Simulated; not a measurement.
**Run report: Si2PNH6, molecular dynamics (part 2 of 4)**

Si2PNH6; RKS r2SCAN/def2-SVP. It belongs to a series of runs on one base structure; here: dynamics from the highest image of the converged band.

Geometry of the input (Å):
```
Si -1.2643  1.3283  -0.6093
N  0.1916  0.3129  0.0077
Si 0.2622  -1.2490  0.8272
P  1.6205  -0.6769  -0.8208
H  -2.2919  0.4035  -1.2164
H  -0.2214  1.3436  0.6840
H  -0.6871  2.0858  -1.7696
H  -0.8350  -2.2150  0.5655
H  0.6822  -1.1860  2.2509
H  2.6264  -0.1986  0.0841
```

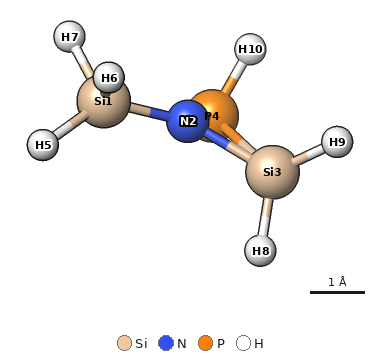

*The geometry at step 154 of the log (ball-and-stick view, seen at a tilt; atoms are numbered from 1 in the order of the input).*

Output, continued
```
md step   106: t =    53.00 fs  T =  1510.5 K  F+E_penalty+E_count = -26618.21810957 eV  E_kin = 1.562009 eV  conserved = -26616.65610064 eV  (30 SCF iters)
md step   107: t =    53.50 fs  T =  1656.0 K  F+E_penalty+E_count = -26618.36909038 eV  E_kin = 1.712419 eV  conserved = -26616.65667179 eV  (30 SCF iters)
md step   108: t =    54.00 fs  T =  1810.7 K  F+E_penalty+E_count = -26618.52977337 eV  E_kin = 1.872428 eV  conserved = -26616.65734524 eV  (30 SCF iters)
md step   109: t =    54.50 fs  T =  1965.0 K  F+E_penalty+E_count = -26618.69005275 eV  E_kin = 2.031993 eV  conserved = -26616.65805953 eV  (30 SCF iters)
md step   110: t =    55.00 fs  T =  2108.6 K  F+E_penalty+E_count = -26618.83925599 eV  E_kin = 2.180464 eV  conserved = -26616.65879180 eV  (30 SCF iters)
md step   111: t =    55.50 fs  T =  2231.0 K  F+E_penalty+E_count = -26618.96657796 eV  E_kin = 2.307036 eV  conserved = -26616.65954240 eV  (30 SCF iters)
md step   112: t =    56.00 fs  T =  2321.7 K  F+E_penalty+E_count = -26619.06111638 eV  E_kin = 2.400795 eV  conserved = -26616.66032116 eV  (30 SCF iters)
md step   113: t =    56.50 fs  T =  2370.0 K  F+E_penalty+E_count = -26619.11187182 eV  E_kin = 2.450781 eV  conserved = -26616.66109111 eV  (30 SCF iters)
md step   114: t =    57.00 fs  T =  2366.1 K  F+E_penalty+E_count = -26619.10843431 eV  E_kin = 2.446713 eV  conserved = -26616.66172090 eV  (30 SCF iters)
md step   115: t =    57.50 fs  T =  2302.7 K  F+E_penalty+E_count = -26619.04308543 eV  E_kin = 2.381145 eV  conserved = -26616.66194044 eV  (30 SCF iters)
md step   116: t =    58.00 fs  T =  2179.0 K  F+E_penalty+E_count = -26618.91470288 eV  E_kin = 2.253295 eV  conserved = -26616.66140752 eV  (30 SCF iters)
md step   117: t =    58.50 fs  T =  2005.3 K  F+E_penalty+E_count = -26618.73357562 eV  E_kin = 2.073655 eV  conserved = -26616.65992046 eV  (30 SCF iters)
md step   118: t =    59.00 fs  T =  1805.0 K  F+E_penalty+E_count = -26618.52420382 eV  E_kin = 1.866563 eV  conserved = -26616.65764043 eV  (29 SCF iters)
md step   119: t =    59.50 fs  T =  1611.9 K  F+E_penalty+E_count = -26618.32211700 eV  E_kin = 1.666797 eV  conserved = -26616.65531980 eV  (29 SCF iters)
md step   120: t =    60.00 fs  T =  1459.1 K  F+E_penalty+E_count = -26618.16274498 eV  E_kin = 1.508798 eV  conserved = -26616.65394711 eV  (30 SCF iters)
md step   121: t =    60.50 fs  T =  1366.5 K  F+E_penalty+E_count = -26618.06710040 eV  E_kin = 1.413022 eV  conserved = -26616.65407829 eV  (30 SCF iters)
md step   122: t =    61.00 fs  T =  1332.8 K  F+E_penalty+E_count = -26618.03365712 eV  E_kin = 1.378246 eV  conserved = -26616.65541098 eV  (30 SCF iters)
md step   123: t =    61.50 fs  T =  1339.6 K  F+E_penalty+E_count = -26618.04235489 eV  E_kin = 1.385267 eV  conserved = -26616.65708745 eV  (30 SCF iters)
md step   124: t =    62.00 fs  T =  1362.0 K  F+E_penalty+E_count = -26618.06679271 eV  E_kin = 1.408440 eV  conserved = -26616.65835296 eV  (30 SCF iters)
md step   125: t =    62.50 fs  T =  1379.6 K  F+E_penalty+E_count = -26618.08556078 eV  E_kin = 1.426643 eV  conserved = -26616.65891788 eV  (30 SCF iters)
md step   126: t =    63.00 fs  T =  1381.1 K  F+E_penalty+E_count = -26618.08711291 eV  E_kin = 1.428201 eV  conserved = -26616.65891183 eV  (30 SCF iters)
md step   127: t =    63.50 fs  T =  1363.6 K  F+E_penalty+E_count = -26618.06862694 eV  E_kin = 1.410027 eV  conserved = -26616.65860001 eV  (30 SCF iters)
md step   128: t =    64.00 fs  T =  1328.9 K  F+E_penalty+E_count = -26618.03238752 eV  E_kin = 1.374172 eV  conserved = -26616.65821595 eV  (30 SCF iters)
md step   129: t =    64.50 fs  T =  1280.8 K  F+E_penalty+E_count = -26617.98238402 eV  E_kin = 1.324492 eV  conserved = -26616.65789187 eV  (30 SCF iters)
md step   130: t =    65.00 fs  T =  1222.9 K  F+E_penalty+E_count = -26617.92228430 eV  E_kin = 1.264622 eV  conserved = -26616.65766255 eV  (30 SCF iters)
md step   131: t =    65.50 fs  T =  1157.8 K  F+E_penalty+E_count = -26617.85475084 eV  E_kin = 1.197246 eV  conserved = -26616.65750511 eV  (30 SCF iters)
md step   132: t =    66.00 fs  T =  1087.3 K  F+E_penalty+E_count = -26617.78168318 eV  E_kin = 1.124318 eV  conserved = -26616.65736546 eV  (31 SCF iters)
md step   133: t =    66.50 fs  T =  1013.2 K  F+E_penalty+E_count = -26617.70492893 eV  E_kin = 1.047742 eV  conserved = -26616.65718667 eV  (30 SCF iters)
md step   134: t =    67.00 fs  T =   938.2 K  F+E_penalty+E_count = -26617.62709132 eV  E_kin = 0.970168 eV  conserved = -26616.65692350 eV  (30 SCF iters)
md step   135: t =    67.50 fs  T =   866.1 K  F+E_penalty+E_count = -26617.55213800 eV  E_kin = 0.895571 eV  conserved = -26616.65656686 eV  (31 SCF iters)
md step   136: t =    68.00 fs  T =   802.0 K  F+E_penalty+E_count = -26617.48550799 eV  E_kin = 0.829357 eV  conserved = -26616.65615056 eV  (30 SCF iters)
md step   137: t =    68.50 fs  T =   752.2 K  F+E_penalty+E_count = -26617.43354919 eV  E_kin = 0.777795 eV  conserved = -26616.65575388 eV  (31 SCF iters)
md step   138: t =    69.00 fs  T =   722.2 K  F+E_penalty+E_count = -26617.40231547 eV  E_kin = 0.746843 eV  conserved = -26616.65547226 eV  (30 SCF iters)
md step   139: t =    69.50 fs  T =   716.3 K  F+E_penalty+E_count = -26617.39610910 eV  E_kin = 0.740726 eV  conserved = -26616.65538321 eV  (31 SCF iters)
md step   140: t =    70.00 fs  T =   735.7 K  F+E_penalty+E_count = -26617.41629780 eV  E_kin = 0.760785 eV  conserved = -26616.65551264 eV  (31 SCF iters)
md step   141: t =    70.50 fs  T =   778.5 K  F+E_penalty+E_count = -26617.46090577 eV  E_kin = 0.805083 eV  conserved = -26616.65582280 eV  (31 SCF iters)
md step   142: t =    71.00 fs  T =   840.3 K  F+E_penalty+E_count = -26617.52514592 eV  E_kin = 0.868912 eV  conserved = -26616.65623441 eV  (31 SCF iters)
md step   143: t =    71.50 fs  T =   914.8 K  F+E_penalty+E_count = -26617.60260346 eV  E_kin = 0.945943 eV  conserved = -26616.65666059 eV  (31 SCF iters)
md step   144: t =    72.00 fs  T =   995.6 K  F+E_penalty+E_count = -26617.68656099 eV  E_kin = 1.029523 eV  conserved = -26616.65703752 eV  (31 SCF iters)
md step   145: t =    72.50 fs  T =  1077.0 K  F+E_penalty+E_count = -26617.77100585 eV  E_kin = 1.113668 eV  conserved = -26616.65733786 eV  (32 SCF iters)
md step   146: t =    73.00 fs  T =  1154.2 K  F+E_penalty+E_count = -26617.85111586 eV  E_kin = 1.193555 eV  conserved = -26616.65756066 eV  (30 SCF iters)
md step   147: t =    73.50 fs  T =  1223.9 K  F+E_penalty+E_count = -26617.92331058 eV  E_kin = 1.265587 eV  conserved = -26616.65772392 eV  (30 SCF iters)
md step   148: t =    74.00 fs  T =  1283.5 K  F+E_penalty+E_count = -26617.98503968 eV  E_kin = 1.327202 eV  conserved = -26616.65783794 eV  (30 SCF iters)
md step   149: t =    74.50 fs  T =  1331.3 K  F+E_penalty+E_count = -26618.03460059 eV  E_kin = 1.376696 eV  conserved = -26616.65790458 eV  (30 SCF iters)
md step   150: t =    75.00 fs  T =  1366.6 K  F+E_penalty+E_count = -26618.07112286 eV  E_kin = 1.413220 eV  conserved = -26616.65790281 eV  (30 SCF iters)
md step   151: t =    75.50 fs  T =  1389.7 K  F+E_penalty+E_count = -26618.09481746 eV  E_kin = 1.437016 eV  conserved = -26616.65780121 eV  (31 SCF iters)
md step   152: t =    76.00 fs  T =  1402.1 K  F+E_penalty+E_count = -26618.10746190 eV  E_kin = 1.449907 eV  conserved = -26616.65755508 eV  (30 SCF iters)
md step   153: t =    76.50 fs  T =  1407.8 K  F+E_penalty+E_count = -26618.11295361 eV  E_kin = 1.455802 eV  conserved = -26616.65715191 eV  (30 SCF iters)
md step   154: t =    77.00 fs  T =  1412.7 K  F+E_penalty+E_count = -26618.11749437 eV  E_kin = 1.460869 eV  conserved = -26616.65662537 eV  (31 SCF iters)
md step   155: t =    77.50 fs  T =  1424.4 K  F+E_penalty+E_count = -26618.12902854 eV  E_kin = 1.472945 eV  conserved = -26616.65608305 eV  (30 SCF iters)
md step   156: t =    78.00 fs  T =  1450.5 K  F+E_penalty+E_count = -26618.15566061 eV  E_kin = 1.499982 eV  conserved = -26616.65567902 eV  (30 SCF iters)
md step   157: t =    78.50 fs  T =  1496.8 K  F+E_penalty+E_count = -26618.20340373 eV  E_kin = 1.547844 eV  conserved = -26616.65555948 eV  (31 SCF iters)
md step   158: t =    79.00 fs  T =  1564.9 K  F+E_penalty+E_count = -26618.27406569 eV  E_kin = 1.618278 eV  conserved = -26616.65578739 eV  (30 SCF iters)
md step   159: t =    79.50 fs  T =  1651.7 K  F+E_penalty+E_count = -26618.36432690 eV  E_kin = 1.708018 eV  conserved = -26616.65630906 eV  (30 SCF iters)
md step   160: t =    80.00 fs  T =  1749.9 K  F+E_penalty+E_count = -26618.46649497 eV  E_kin = 1.809514 eV  conserved = -26616.65698062 eV  (30 SCF iters)
md step   161: t =    80.50 fs  T =  1849.9 K  F+E_penalty+E_count = -26618.57057049 eV  E_kin = 1.912930 eV  conserved = -26616.65764081 eV  (30 SCF iters)
md step   162: t =    81.00 fs  T =  1942.3 K  F+E_penalty+E_count = -26618.66664109 eV  E_kin = 2.008475 eV  conserved = -26616.65816611 eV  (30 SCF iters)
md step   163: t =    81.50 fs  T =  2019.4 K  F+E_penalty+E_count = -26618.74672637 eV  E_kin = 2.088223 eV  conserved = -26616.65850352 eV  (30 SCF iters)
md step   164: t =    82.00 fs  T =  2076.2 K  F+E_penalty+E_count = -26618.80564041 eV  E_kin = 2.146983 eV  conserved = -26616.65865743 eV  (30 SCF iters)
md step   165: t =    82.50 fs  T =  2110.4 K  F+E_penalty+E_count = -26618.84097345 eV  E_kin = 2.182308 eV  conserved = -26616.65866571 eV  (30 SCF iters)
md step   166: t =    83.00 fs  T =  2121.7 K  F+E_penalty+E_count = -26618.85255636 eV  E_kin = 2.193983 eV  conserved = -26616.65857358 eV  (30 SCF iters)
md step   167: t =    83.50 fs  T =  2111.4 K  F+E_penalty+E_count = -26618.84178031 eV  E_kin = 2.183358 eV  conserved = -26616.65842274 eV  (30 SCF iters)
md step   168: t =    84.00 fs  T =  2081.8 K  F+E_penalty+E_count = -26618.81095728 eV  E_kin = 2.152713 eV  conserved = -26616.65824405 eV  (30 SCF iters)
md step   169: t =    84.50 fs  T =  2035.4 K  F+E_penalty+E_count = -26618.76283376 eV  E_kin = 2.104778 eV  conserved = -26616.65805599 eV  (30 SCF iters)
md step   170: t =    85.00 fs  T =  1975.1 K  F+E_penalty+E_count = -26618.70028306 eV  E_kin = 2.042412 eV  conserved = -26616.65787061 eV  (30 SCF iters)
md step   171: t =    85.50 fs  T =  1903.5 K  F+E_penalty+E_count = -26618.62611088 eV  E_kin = 1.968417 eV  conserved = -26616.65769430 eV  (30 SCF iters)
md step   172: t =    86.00 fs  T =  1823.3 K  F+E_penalty+E_count = -26618.54295039 eV  E_kin = 1.885421 eV  conserved = -26616.65752951 eV  (30 SCF iters)
md step   173: t =    86.50 fs  T =  1736.6 K  F+E_penalty+E_count = -26618.45321082 eV  E_kin = 1.795831 eV  conserved = -26616.65737938 eV  (30 SCF iters)
md step   174: t =    87.00 fs  T =  1645.7 K  F+E_penalty+E_count = -26618.35902904 eV  E_kin = 1.701781 eV  conserved = -26616.65724770 eV  (30 SCF iters)
md step   175: t =    87.50 fs  T =  1552.2 K  F+E_penalty+E_count = -26618.26221799 eV  E_kin = 1.605079 eV  conserved = -26616.65713914 eV  (30 SCF iters)
md step   176: t =    88.00 fs  T =  1457.5 K  F+E_penalty+E_count = -26618.16420426 eV  E_kin = 1.507144 eV  conserved = -26616.65706012 eV  (30 SCF iters)
md step   177: t =    88.50 fs  T =  1362.5 K  F+E_penalty+E_count = -26618.06594630 eV  E_kin = 1.408928 eV  conserved = -26616.65701870 eV  (30 SCF iters)
md step   178: t =    89.00 fs  T =  1267.6 K  F+E_penalty+E_count = -26617.96785099 eV  E_kin = 1.310833 eV  conserved = -26616.65701755 eV  (29 SCF iters)
md step   179: t =    89.50 fs  T =  1172.7 K  F+E_penalty+E_count = -26617.86976043 eV  E_kin = 1.212708 eV  conserved = -26616.65705264 eV  (30 SCF iters)
md step   180: t =    90.00 fs  T =  1077.2 K  F+E_penalty+E_count = -26617.77106286 eV  E_kin = 1.113958 eV  conserved = -26616.65710501 eV  (30 SCF iters)
md step   181: t =    90.50 fs  T =   980.5 K  F+E_penalty+E_count = -26617.67102027 eV  E_kin = 1.013882 eV  conserved = -26616.65713799 eV  (30 SCF iters)
md step   182: t =    91.00 fs  T =   882.2 K  F+E_penalty+E_count = -26617.56935003 eV  E_kin = 0.912248 eV  conserved = -26616.65710235 eV  (30 SCF iters)
md step   183: t =    91.50 fs  T =   783.4 K  F+E_penalty+E_count = -26617.46702950 eV  E_kin = 0.810100 eV  conserved = -26616.65692958 eV  (30 SCF iters)
md step   184: t =    92.00 fs  T =   687.2 K  F+E_penalty+E_count = -26617.36723072 eV  E_kin = 0.710648 eV  conserved = -26616.65658261 eV  (30 SCF iters)
md step   185: t =    92.50 fs  T =   599.3 K  F+E_penalty+E_count = -26617.27583445 eV  E_kin = 0.619757 eV  conserved = -26616.65607752 eV  (31 SCF iters)
md step   186: t =    93.00 fs  T =   527.6 K  F+E_penalty+E_count = -26617.20109830 eV  E_kin = 0.545597 eV  conserved = -26616.65550148 eV  (31 SCF iters)
md step   187: t =    93.50 fs  T =   480.8 K  F+E_penalty+E_count = -26617.15220482 eV  E_kin = 0.497192 eV  conserved = -26616.65501305 eV  (31 SCF iters)
md step   188: t =    94.00 fs  T =   466.2 K  F+E_penalty+E_count = -26617.13685912 eV  E_kin = 0.482092 eV  conserved = -26616.65476748 eV  (31 SCF iters)
md step   189: t =    94.50 fs  T =   487.5 K  F+E_penalty+E_count = -26617.15896881 eV  E_kin = 0.504134 eV  conserved = -26616.65483479 eV  (31 SCF iters)
md step   190: t =    95.00 fs  T =   543.9 K  F+E_penalty+E_count = -26617.21757432 eV  E_kin = 0.562408 eV  conserved = -26616.65516642 eV  (31 SCF iters)
md step   191: t =    95.50 fs  T =   630.4 K  F+E_penalty+E_count = -26617.30754637 eV  E_kin = 0.651917 eV  conserved = -26616.65562949 eV  (31 SCF iters)
md step   192: t =    96.00 fs  T =   740.2 K  F+E_penalty+E_count = -26617.42154931 eV  E_kin = 0.765462 eV  conserved = -26616.65608776 eV  (31 SCF iters)
md step   193: t =    96.50 fs  T =   866.1 K  F+E_penalty+E_count = -26617.55210245 eV  E_kin = 0.895631 eV  conserved = -26616.65647147 eV  (30 SCF iters)
md step   194: t =    97.00 fs  T =  1001.8 K  F+E_penalty+E_count = -26617.69273718 eV  E_kin = 1.035952 eV  conserved = -26616.65678563 eV  (30 SCF iters)
md step   195: t =    97.50 fs  T =  1142.1 K  F+E_penalty+E_count = -26617.83807280 eV  E_kin = 1.181000 eV  conserved = -26616.65707278 eV  (30 SCF iters)
md step   196: t =    98.00 fs  T =  1282.2 K  F+E_penalty+E_count = -26617.98329943 eV  E_kin = 1.325925 eV  conserved = -26616.65737492 eV  (30 SCF iters)
md step   197: t =    98.50 fs  T =  1417.6 K  F+E_penalty+E_count = -26618.12365033 eV  E_kin = 1.465954 eV  conserved = -26616.65769617 eV  (30 SCF iters)
md step   198: t =    99.00 fs  T =  1543.7 K  F+E_penalty+E_count = -26618.25434111 eV  E_kin = 1.596333 eV  conserved = -26616.65800851 eV  (28 SCF iters)
md step   199: t =    99.50 fs  T =  1656.3 K  F+E_penalty+E_count = -26618.37096439 eV  E_kin = 1.712700 eV  conserved = -26616.65826447 eV  (30 SCF iters)
these checks for a lower state are left out or cut short: starts, cluster_reference, orbital_swaps, neighbouring_geometries, increment
1119 factors; their error is unknown
mean field evaluation 1600: about -26618.4701 eV, gradient 1.2e-1 eV
mean field -26618.47010593 eV, -978.2107337460 hartree, gradient 1.9e-5 eV, S^2 0.000000; 0 other end points of the search recorded, 0 dependent functions left out
the calculation of the forces begins
reference -26618.47011703 eV, -978.2107341539 hartree; 28, 28 occupied and 70, 70 virtual orbitals, 1119 factors
1119 factors; their error is unknown
mean field -26618.47010593 eV, -978.2107337460 hartree, gradient 1.9e-5 eV, S^2 0.000000; 1 other end points of the search recorded, 0 dependent functions left out
the calculation of the forces begins
reference -26618.47011703 eV, -978.2107341539 hartree; 28, 28 occupied and 70, 70 virtual orbitals, 1119 factors
md step   200: t =   100.00 fs  T =  1752.0 K  F+E_penalty+E_count = -26618.47010593 eV  E_kin = 1.811677 eV  conserved = -26616.65842920 eV  (28 SCF iters)
```

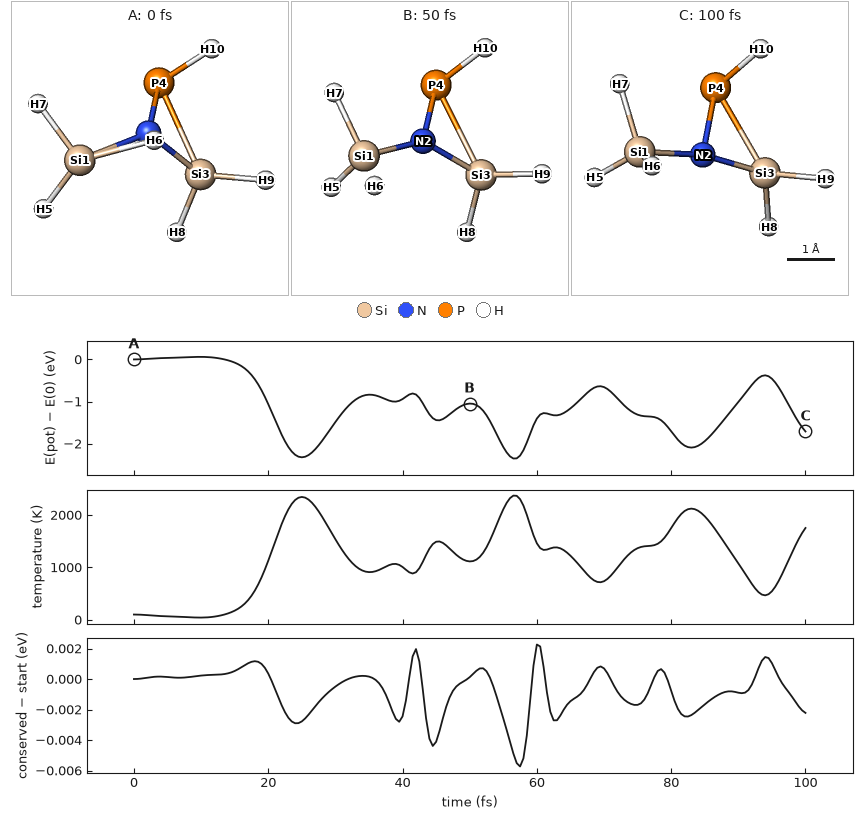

*Frames of the molecular dynamics (ball-and-stick, seen at a tilt) above the curves, on which the letters mark them.*

The trajectory kept here has 201 frames over 100 fs. The temperature starts at 100 K, ranges from 42 to 2370 K and averages 1374 K over the second half. The potential energy ends 1.710 eV below its first value. The conserved quantity stays within 0.008 eV. After an unweighted best fit of the last frame on the first, the root-mean-square displacement is 0.70 Å, and H6 has moved furthest (1.64 Å).

```
Total energy: -26618.47011703 eV, -978.2107341539 hartree
Atom 0 at    -1.075585     1.398302    -0.646908 Å, force     1.455345    -0.814549    -0.375187 eV/Å
Atom 1 at    -0.159995    -0.019773     0.000731 Å, force     0.283338     1.988239    -1.047129 eV/Å
Atom 2 at     0.410854    -1.314491     0.871215 Å, force    -0.517595    -1.606045     2.965015 eV/Å
Atom 3 at     1.464966    -0.578669    -0.815343 Å, force     0.194441     0.870861    -0.541747 eV/Å
Atom 4 at    -1.759507     0.495911    -1.664695 Å, force    -1.087357     1.069406     0.367672 eV/Å
Atom 5 at    -1.575536     2.590731     0.317768 Å, force     0.010116    -1.648734    -0.829566 eV/Å
Atom 6 at    -0.086665     2.099326    -1.554950 Å, force    -0.165799     0.086982     0.366676 eV/Å
Atom 7 at    -0.259064    -2.660054     0.976670 Å, force    -0.029873     0.210795    -0.415317 eV/Å
Atom 8 at     0.765825    -0.991276     2.306127 Å, force     0.232761    -0.044346    -0.303502 eV/Å
Atom 9 at     2.453398     0.179398    -0.033360 Å, force    -0.375378    -0.112609    -0.186916 eV/Å
Dipole moment:    -0.081513     0.093781     0.167070 e Å
```

Trajectory as extended XYZ (Å, eV, eV/Å), 44 of the 201 frames kept, from step=0 to step=200
```
10
Properties=species:S:1:pos:R:3:forces:R:3 step=0 time_fs=0.0 energy=-26616.75962 temperature=100.0
Si   -1.2643    1.3283   -0.6093   -0.0002   0.0223   0.0020
N     0.1916    0.3129    0.0077    0.0185  -0.0088   0.0312
Si    0.2622   -1.2490    0.8272    0.0072  -0.0094  -0.0102
P     1.6205   -0.6769   -0.8208    0.0087  -0.0120  -0.0005
H    -2.2919    0.4035   -1.2164   -0.0047  -0.0048  -0.0043
H    -0.2214    1.3436    0.6840   -0.0101   0.0085  -0.0157
H    -0.6871    2.0858   -1.7696   -0.0052  -0.0064   0.0024
H    -0.8350   -2.2150    0.5655   -0.0085   0.0026   0.0040
H     0.6822   -1.1860    2.2509   -0.0022  -0.0031  -0.0061
H     2.6264   -0.1986    0.0841   -0.0036   0.0111  -0.0027
10
Properties=species:S:1:pos:R:3:forces:R:3 step=5 time_fs=2.5 energy=-26616.74249 temperature=83.6
Si   -1.2639    1.3307   -0.6134    0.1842   0.1507   0.0993
N     0.1887    0.3124    0.0173   -0.0604   0.0806  -0.0888
Si    0.2635   -1.2531    0.8323    0.0720   0.0859  -0.3287
P     1.6220   -0.6773   -0.8236   -0.3669  -0.1684  -0.1956
H    -2.2907    0.4416   -1.2485   -0.1227  -0.1863   0.0083
H    -0.2337    1.3397    0.7098   -0.0779   0.0055  -0.1777
H    -0.7273    2.1048   -1.7899    0.0880  -0.0334   0.1502
H    -0.8271   -2.2156    0.5621   -0.0760  -0.0790  -0.0080
H     0.6769   -1.1931    2.2434    0.0703   0.0120   0.2446
H     2.6212   -0.1777    0.0432    0.2894   0.1323   0.2963
```

Run time: the r2SCAN/def2-SVP dynamics run behind this (10 atoms in its input) took 12 min of wall time on 2 threads of Arm Neoverse V1, with a peak memory of 0.16 GiB. Launch command: `dft run input.yaml --threads 2 --pin off --max-ram 3072MiB --backend cpu --events-out ev --progress --plain --runs-dir out`. The host was shared, so the time is rough. The program was a development build.
